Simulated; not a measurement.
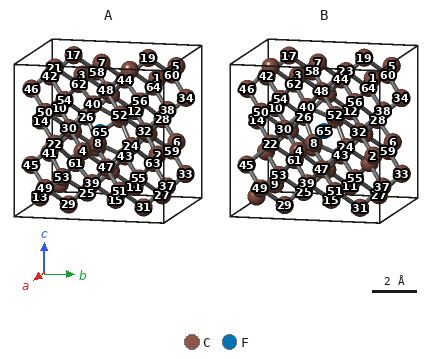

Two geometries of a defect cell of composition C64F (cell charge +1), drawn at one scale. One is the start of a relaxation, the other its converged end. A ball-and-stick model of the cell of the calculation (origin shifted), seen slightly off an axis.

These are results of DFT, PBEsol, PAW, plane waves, not measurements. Settings: plane-wave cutoff 420 eV; k-point mesh 1 × 1 × 1; mesh shifted by (0.25, 0.25, 0.25); no spin polarisation; atoms relaxed in a fixed cell; force threshold 0.03 eV/Å; at most 80 steps.

Q: Which one is relaxed?

A: Structure A is the relaxed one. After 6 geometry steps the energy has fallen by 6.095 eV per cell of the calculation. Largest force component: 6.8 eV/Å at the start, 0.01 eV/Å at the end. The largest move is that of the F atom, 0.42 Å along [1 −1 0]. Largest moves by element: F 0.42 Å, C 0.26 Å. The cell stays as it was. Among the contacts that change: C–C 1.593 → 1.451 Å, C–F 1.212 → 1.327 Å, C–C 1.497 → 1.602 Å, C–C 1.615 → 1.518 Å. Bond angles that change, for instance: C–F–C 177.5° → 139.1°, C–C–F 93.4° → 111.6°, C–C–C 120.4° → 109.9°. The run took 8.4 s on 1 × NVIDIA H100 80GB HBM3 with 2 threads of AMD EPYC 7R13 Processor, peak memory 1.3 GiB.

Limits of the set-up: the periodic images lie only 7.1 Å apart, so the values are limited by the cell's size; the cell is charged, on a uniform background, and energies carry no finite-size correction.
